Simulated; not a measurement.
Nudged elastic band of TaH3O2F4

System: TaH3O2F4.
Method: RKS B3LYP-D4/def2-SVP.

One setting was made poor on purpose. It belongs to a series of runs on one base structure; here: band between the two ends.

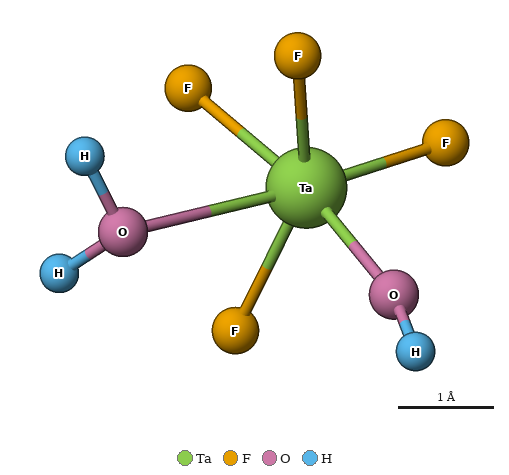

Fig. 1: The structure as given in the input (ball-and-stick view, seen at a tilt). Sticks mark near contacts.

Key numbers:

```tsv
quantity	value
outcome	converged
highest image above the start	1.018 eV
highest image above the end	0.027 eV
hardware	4 threads of Arm Neoverse V2, 24 GiB of memory available, shared host
wall time	4.4 min (CPU time 17 min)
peak memory	0.36 GiB
```

Remarks:

A deliberately poor setting: straight start. Whether the highest image is a saddle point, and of what order, was not checked.

Input:
```yaml
crystal:
  periodic: [false, false, false]
  atoms:
    - { symbol: Ta, position_ang: [0.024145, -0.13909, 0.184371] }
    - { symbol: F, position_ang: [1.818832, -0.777953, 0.209666] }
    - { symbol: O, position_ang: [-0.298859, -0.847376, 1.9018] }
    - { symbol: H, position_ang: [-0.323285, -0.997399, 2.848905] }
    - { symbol: F, position_ang: [0.543929, 0.853075, -1.366585] }
    - { symbol: F, position_ang: [-1.270704, 1.231779, 0.459133] }
    - { symbol: F, position_ang: [-0.900722, -1.439605, -0.788949] }
    - { symbol: O, position_ang: [1.209864, 1.56146, 1.202408] }
    - { symbol: H, position_ang: [0.821377, 2.433682, 1.029823] }
    - { symbol: H, position_ang: [2.137022, 1.588127, 0.917728] }
basis:
  gaussian: { orbitals: def2-SVP }
hamiltonian:
  xc: b3lyp
  dispersion: d4
neb:
  order_check: false
  images: 9
  f_tol: 0.03
  max_iterations: 60
  initial_path: linear
  final_atoms:
    - { symbol: Ta, position_ang: [-0.17040778, 0.31412112, 0.21987293] }
    - { symbol: F, position_ang: [2.08644287, -0.34427059, 0.28240379] }
    - { symbol: O, position_ang: [-0.3489417, -0.35501926, 1.98806882] }
    - { symbol: H, position_ang: [-0.27740374, -1.0114739, 2.68631447] }
    - { symbol: F, position_ang: [0.35830864, 0.85444819, -1.51765644] }
    - { symbol: F, position_ang: [-1.85295571, 1.11464738, 0.1384357] }
    - { symbol: F, position_ang: [-0.33445331, -1.43927227, -0.46009063] }
    - { symbol: O, position_ang: [1.07330335, 1.72528956, 0.88592424] }
    - { symbol: H, position_ang: [1.0306935, 2.02897615, 1.8035842] }
    - { symbol: H, position_ang: [2.19701288, 0.57925362, 0.57144291] }
```

Run as:
```bash
dft run input.yaml --threads 4 --pin off --max-ram 5120MiB --backend cpu --events-out ev --progress --plain --runs-dir out
```

What the program printed:
```
Engine: dft, aarch64-unknown-linux-gnu
Functional definition: B3LYP
  parameter a0 = 0.2
  parameter ax = 0.72
  parameter ac = 0.81
  exchange = (1 - a0 - ax)*slater_x + ax*b88_x + a0*exact_x
  correlation = (1 - ac)*vwn_rpa_c + ac*lyp_c
1344 factors; integrals over basis functions are off by at most 4.1e-4 eV
mean field evaluation 1: about -16545.5056 eV, gradient 9.6e1 eV
mean field evaluation 2: about -16448.2933 eV, gradient 2.5e2 eV
mean field evaluation 4: about -16560.2376 eV, gradient 1.7e1 eV
mean field evaluation 8: about -16560.7009 eV, gradient 4.4e-1 eV
mean field evaluation 16: about -16560.7723 eV, gradient 4.6e-4 eV
mean field -16560.77226960 eV, -608.5971556132 hartree, gradient 7.7e-5 eV, S^2 0.000000; 0 other end points of the search recorded, 0 dependent functions left out
the calculation of the forces begins
reference -16560.77258847 eV, -608.5971673313 hartree; 34, 34 occupied and 97, 97 virtual orbitals, 1344 factors
1346 factors; integrals over basis functions are off by at most 1.1e-3 eV
mean field evaluation 32: about -16559.7790 eV, gradient 1.7e-3 eV
mean field -16559.77896444 eV, -608.5606523217 hartree, gradient 3.1e-5 eV, S^2 0.000000; 0 other end points of the search recorded, 0 dependent functions left out
[... from here on the field's lines of each further geometry are left out, up to the last ...]
NEB iter   1: max|band force component| = 2.679e1 eV/Å  barrier→ = 4.3009 eV  barrier← = 3.3103 eV  Δτ_max = 0.1992 Å  (337 SCF iters)
NEB iter   2: max|band force component| = 1.684e0 eV/Å  barrier→ = 1.0899 eV  barrier← = 0.0994 eV  Δτ_max = 0.1709 Å  (318 SCF iters)
NEB iter   3: max|band force component| = 1.449e0 eV/Å  barrier→ = 1.0226 eV  barrier← = 0.0320 eV  Δτ_max = 0.2000 Å  (278 SCF iters)
NEB iter   4: max|band force component| = 2.472e0 eV/Å  barrier→ = 1.0174 eV  barrier← = 0.0268 eV  Δτ_max = 0.0980 Å  (303 SCF iters)
NEB iter   5: max|band force component| = 6.718e-1 eV/Å  barrier→ = 1.0128 eV  barrier← = 0.0223 eV  Δτ_max = 0.1178 Å  (290 SCF iters)
NEB iter   6: max|band force component| = 4.852e-1 eV/Å  barrier→ = 1.0137 eV  barrier← = 0.0231 eV  CI = image 9  Δτ_max = 0.1997 Å  (288 SCF iters)
NEB iter   7: max|band force component| = 8.294e-1 eV/Å  barrier→ = 1.0156 eV  barrier← = 0.0250 eV  CI = image 9  Δτ_max = 0.0990 Å  (295 SCF iters)
NEB iter   8: max|band force component| = 1.767e-1 eV/Å  barrier→ = 1.0173 eV  barrier← = 0.0268 eV  CI = image 9  Δτ_max = 0.0330 Å  (293 SCF iters)
NEB iter   9: max|band force component| = 6.305e-2 eV/Å  barrier→ = 1.0181 eV  barrier← = 0.0275 eV  CI = image 9  Δτ_max = 0.0296 Å  (295 SCF iters)
NEB iter  10: max|band force component| = 4.846e-2 eV/Å  barrier→ = 1.0182 eV  barrier← = 0.0277 eV  CI = image 9  Δτ_max = 0.0251 Å  (296 SCF iters)
NEB iter  11: max|band force component| = 5.074e-2 eV/Å  barrier→ = 1.0181 eV  barrier← = 0.0275 eV  CI = image 9  Δτ_max = 0.0125 Å  (298 SCF iters)
the calculation of the forces begins
reference -16559.97137700 eV, -608.5677233530 hartree; 34, 34 occupied and 97, 97 virtual orbitals, 1344 factors
1345 factors; integrals over basis functions are off by at most 1.6e-3 eV
mean field evaluation 1088: about -16556.7313 eV, gradient 4.0e1 eV
mean field -16559.75190791 eV, -608.5596580125 hartree, gradient 1.6e-5 eV, S^2 0.000000; 1 other end points of the search recorded, 0 dependent functions left out
the calculation of the forces begins
reference -16559.75222829 eV, -608.5596697866 hartree; 34, 34 occupied and 97, 97 virtual orbitals, 1345 factors
NEB iter  12: max|band force component| = 2.993e-2 eV/Å  barrier→ = 1.0178 eV  barrier← = 0.0273 eV  CI = image 9  Δτ_max = 0.0000 Å  (583 SCF iters)
```

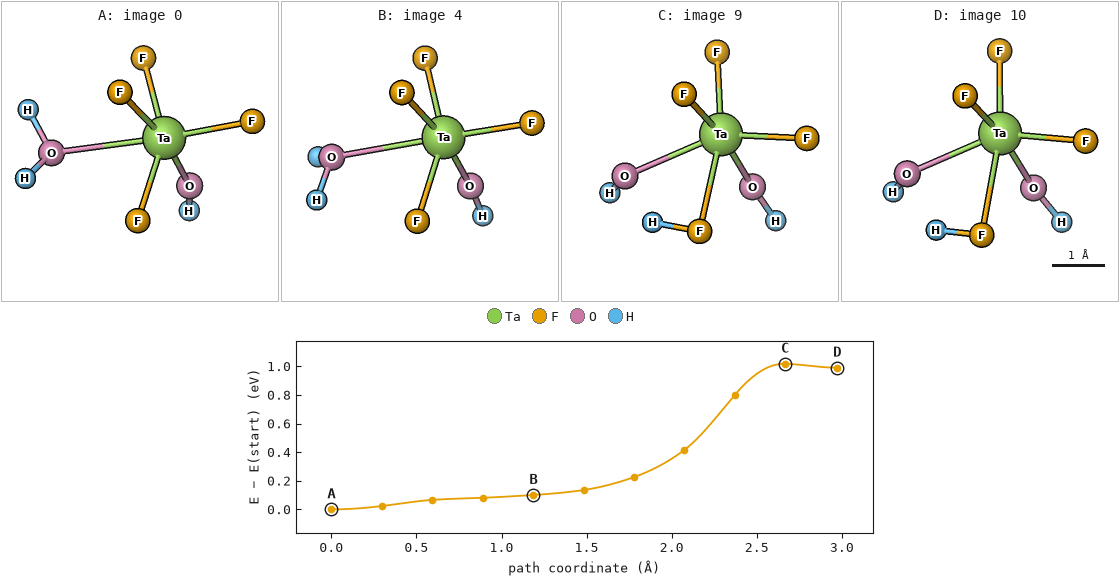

Fig. 2: Images of the last band (counted from 0; ball-and-stick, seen at a tilt) above the energy along the path; the line is a cubic interpolation that uses the forces. The highest image is number 9, 1.018 eV above the start and 0.027 eV above the end (the climbing image); the end lies 0.991 eV above the start. The path is 2.97 Å long. The band converged in 12 iterations.

```
Total energy: -16560.04413864 eV, -608.5703972939 hartree
Atom 0 at    -0.151791     0.366770     0.200139 Å, force    -0.005996     0.015679     0.006565 eV/Å
Atom 1 at     1.884084    -0.546024     0.179738 Å, force     0.009780     0.003332     0.008488 eV/Å
Atom 2 at    -0.428380    -0.369810     1.922669 Å, force     0.005705    -0.011780    -0.009773 eV/Å
Atom 3 at    -0.456637    -0.982581     2.661464 Å, force    -0.000899     0.009303     0.006449 eV/Å
Atom 4 at     0.394702     1.040022    -1.481851 Å, force    -0.001408    -0.001010     0.000638 eV/Å
Atom 5 at    -1.638365     1.494823     0.272887 Å, force     0.000373    -0.000656    -0.001835 eV/Å
Atom 6 at    -0.691801    -1.225030    -0.637270 Å, force     0.000280    -0.000379    -0.002757 eV/Å
Atom 7 at     1.379309     1.514826     0.965217 Å, force    -0.019195     0.015544     0.006840 eV/Å
Atom 8 at     1.402184     1.765014     1.899306 Å, force     0.000223    -0.001341     0.001068 eV/Å
Atom 9 at     2.068295     0.408691     0.616000 Å, force     0.011136    -0.028691    -0.015684 eV/Å
Dipole moment:     0.174383    -0.028853     1.046888 e Å
this run last wrote the band of iteration 12 to [file]
```

The last band as extended XYZ (Å, eV, eV/Å):
```
10
Properties=species:S:1:pos:R:3:forces:R:3 image=0 energy=-16561.06165
Ta    0.0241   -0.1391    0.1844   -0.0012   0.0024   0.0024
F     1.8188   -0.7780    0.2097    0.0005   0.0001   0.0002
O    -0.2989   -0.8474    1.9018   -0.0013  -0.0024   0.0050
H    -0.3233   -0.9974    2.8489    0.0016   0.0024  -0.0074
F     0.5439    0.8531   -1.3666   -0.0008  -0.0008   0.0009
F    -1.2707    1.2318    0.4591    0.0003  -0.0010  -0.0008
F    -0.9007   -1.4396   -0.7889    0.0007   0.0003  -0.0001
O     1.2099    1.5615    1.2024    0.0001   0.0013  -0.0005
H     0.8214    2.4337    1.0298    0.0010  -0.0014   0.0001
H     2.1370    1.5881    0.9177   -0.0010  -0.0008   0.0002
10
Properties=species:S:1:pos:R:3:forces:R:3 image=1 energy=-16561.03796
Ta    0.0074   -0.1199    0.1457   -0.0057  -0.0099   0.0075
F     1.7995   -0.7677    0.1664   -0.0029  -0.0163   0.0097
O    -0.3085   -0.8036    1.8775    0.0033  -0.0129   0.0039
H    -0.3001   -1.0038    2.8148   -0.0134  -0.0133   0.0060
F     0.4889    0.7680   -1.4751    0.0203   0.0396   0.0408
F    -1.2496    1.2863    0.4102    0.0084  -0.0068   0.0183
F    -0.9577   -1.4442   -0.7541    0.0023   0.0119  -0.0171
O     1.2270    1.5411    1.1639   -0.0251  -0.0505   0.0787
H     0.8709    2.4387    1.2298    0.0122   0.0241  -0.0940
H     2.1837    1.5718    1.0192    0.0005   0.0342  -0.0537
10
Properties=species:S:1:pos:R:3:forces:R:3 image=2 energy=-16560.99491
Ta   -0.0058   -0.0896    0.1182   -0.0080  -0.0078  -0.0018
F     1.7805   -0.7578    0.1351   -0.0002  -0.0154   0.0069
O    -0.3040   -0.7462    1.8686    0.0187  -0.0200   0.0003
H    -0.3028   -1.0270    2.7845   -0.0223  -0.0206  -0.0016
F     0.4375    0.7201   -1.5484   -0.0007   0.0148   0.0146
F    -1.2450    1.3284    0.3898    0.0124   0.0008   0.0117
F    -0.9991   -1.4290   -0.7285   -0.0047   0.0066  -0.0029
O     1.2568    1.5739    1.0337   -0.0280  -0.0282   0.0294
H     0.9263    2.3921    1.4272    0.0127   0.0418  -0.0574
H     2.2171    1.5019    1.1182    0.0201   0.0279   0.0007
10
Properties=species:S:1:pos:R:3:forces:R:3 image=3 energy=-16560.98021
Ta   -0.0158   -0.0514    0.0975    0.0210  -0.0018  -0.0224
F     1.7697   -0.7310    0.1128   -0.0050  -0.0142   0.0005
O    -0.2851   -0.6710    1.8693    0.0105  -0.0171  -0.0043
H    -0.3173   -1.0186    2.7614   -0.0119  -0.0152   0.0017
F     0.4122    0.7180   -1.5873   -0.0109  -0.0022   0.0029
F    -1.2584    1.3598    0.3638    0.0166   0.0113   0.0152
F    -1.0180   -1.4093   -0.7086   -0.0059   0.0021   0.0084
O     1.2891    1.6334    0.9440   -0.0067  -0.0001   0.0026
H     0.9750    2.2457    1.6238   -0.0048   0.0359  -0.0240
H     2.2102    1.3912    1.1215   -0.0028   0.0013   0.0195
10
Properties=species:S:1:pos:R:3:forces:R:3 image=4 energy=-16560.96096
Ta   -0.0372   -0.0234    0.0890   -0.0034  -0.0052   0.0007
F     1.7470   -0.7195    0.1092    0.0016  -0.0101  -0.0044
O    -0.3043   -0.6168    1.8708    0.0138  -0.0300  -0.0101
H    -0.3300   -0.9665    2.7624   -0.0054  -0.0053   0.0000
F     0.4242    0.7723   -1.5734   -0.0017  -0.0157  -0.0028
F    -1.3111    1.3607    0.3287    0.0270   0.0106   0.0155
F    -1.0061   -1.4005   -0.7222   -0.0204   0.0126  -0.0006
O     1.2927    1.6499    0.9491    0.0030  -0.0040   0.0039
H     1.0790    2.0817    1.7886   -0.0293   0.0312  -0.0241
H     2.2074    1.3287    0.9961    0.0151   0.0158   0.0221
10
Properties=species:S:1:pos:R:3:forces:R:3 image=5 energy=-16560.92595
Ta   -0.0626    0.0166    0.0896    0.0130  -0.0377  -0.0148
F     1.7276   -0.6870    0.1082   -0.0119  -0.0348  -0.0080
O    -0.3308   -0.5501    1.8794    0.0296  -0.0677  -0.0204
H    -0.3498   -0.9213    2.7625   -0.0031   0.0129   0.0165
F     0.4197    0.8552   -1.5446    0.0122  -0.0372  -0.0099
F    -1.3947    1.3487    0.2896    0.0670   0.0240   0.0269
F    -0.9509   -1.4058   -0.7310   -0.0771   0.0231  -0.0168
O     1.3140    1.6511    0.9639   -0.0176  -0.0057   0.0011
H     1.2047    1.9384    1.8821   -0.0526   0.0283  -0.0052
H     2.1845    1.2209    0.8987    0.0406   0.0948   0.0306
10
Properties=species:S:1:pos:R:3:forces:R:3 image=6 energy=-16560.83553
Ta   -0.0859    0.0810    0.1009    0.0014  -0.0891  -0.0313
F     1.7123   -0.6437    0.1193   -0.0392  -0.0983  -0.0423
O    -0.3613   -0.4638    1.8979    0.0368  -0.1165  -0.0523
H    -0.3777   -0.9374    2.7313    0.0082   0.0425   0.0451
F     0.3956    0.9392   -1.5227    0.0308  -0.0634  -0.0119
F    -1.4809    1.3527    0.2603    0.1347   0.0161   0.0301
F    -0.8669   -1.4021   -0.7132   -0.1911  -0.0024  -0.0610
O     1.3671    1.6322    0.9657   -0.0504   0.0419   0.0194
H     1.3191    1.8654    1.9040   -0.0592   0.0379   0.0304
H     2.1401    1.0433    0.8548    0.1281   0.2312   0.0738
10
Properties=species:S:1:pos:R:3:forces:R:3 image=7 energy=-16560.64570
Ta   -0.1027    0.1658    0.1254    0.0521  -0.2741  -0.1092
F     1.7257   -0.5981    0.1391   -0.2835  -0.2118  -0.1112
O    -0.3886   -0.3995    1.9166    0.0492  -0.0894  -0.0644
H    -0.4071   -0.9595    2.6959    0.0137   0.0587   0.0475
F     0.3796    1.0027   -1.5063    0.0154  -0.0269  -0.0181
F    -1.5516    1.3802    0.2523    0.2419  -0.0435   0.0184
F    -0.7737   -1.3657   -0.6841   -0.3253  -0.1260  -0.1399
O     1.4174    1.5857    0.9566    0.0189   0.1515   0.0313
H     1.3924    1.8078    1.8978    0.0532   0.0010   0.0703
H     2.0702    0.8473    0.8050    0.1643   0.5605   0.2753
10
Properties=species:S:1:pos:R:3:forces:R:3 image=8 energy=-16560.26208
Ta   -0.1246    0.2691    0.1634    0.1279  -0.4190  -0.1764
F     1.7995   -0.5567    0.1637   -0.5305  -0.1930  -0.1387
O    -0.4118   -0.3767    1.9236    0.0352  -0.0297  -0.0361
H    -0.4323   -0.9752    2.6746    0.0090   0.0498   0.0281
F     0.3818    1.0289   -1.4939   -0.0232   0.0389  -0.0285
F    -1.6067    1.4338    0.2600    0.2801  -0.0914   0.0057
F    -0.7068   -1.2950   -0.6544   -0.2605  -0.1972  -0.1503
O     1.4285    1.5229    0.9540    0.3620  -0.0436  -0.0165
H     1.4072    1.7766    1.8884    0.1949  -0.1078   0.0000
H     2.0268    0.6390    0.7189   -0.1949   0.9931   0.5128
10
Properties=species:S:1:pos:R:3:forces:R:3 image=9 energy=-16560.04382
Ta   -0.1518    0.3668    0.2001   -0.0060   0.0157   0.0066
F     1.8841   -0.5460    0.1797    0.0098   0.0033   0.0085
O    -0.4284   -0.3698    1.9227    0.0057  -0.0118  -0.0098
H    -0.4566   -0.9826    2.6615   -0.0009   0.0093   0.0064
F     0.3947    1.0400   -1.4819   -0.0014  -0.0010   0.0006
F    -1.6384    1.4948    0.2729    0.0004  -0.0007  -0.0018
F    -0.6918   -1.2250   -0.6373    0.0003  -0.0004  -0.0028
O     1.3793    1.5148    0.9652   -0.0192   0.0155   0.0068
H     1.4022    1.7650    1.8993    0.0002  -0.0013   0.0011
H     2.0683    0.4087    0.6160    0.0111  -0.0287  -0.0157
10
Properties=species:S:1:pos:R:3:forces:R:3 image=10 energy=-16560.07108
Ta   -0.1749    0.4547    0.2379   -0.0053  -0.0030  -0.0074
F     1.9192   -0.6133    0.1675    0.0034   0.0019   0.0002
O    -0.4429   -0.3224    1.9498    0.0080  -0.0111   0.0075
H    -0.4827   -1.0394    2.5884   -0.0052   0.0122  -0.0044
F     0.4134    1.0380   -1.4663   -0.0030  -0.0018   0.0046
F    -1.6787    1.5570    0.2813   -0.0012   0.0007  -0.0028
F    -0.6774   -1.1715   -0.5787    0.0003   0.0003  -0.0018
O     1.3235    1.5470    0.9749    0.0026   0.0058   0.0117
H     1.3557    1.7717    1.9155   -0.0001   0.0008  -0.0007
H     2.2064    0.2448    0.5280    0.0004  -0.0058  -0.0067
```
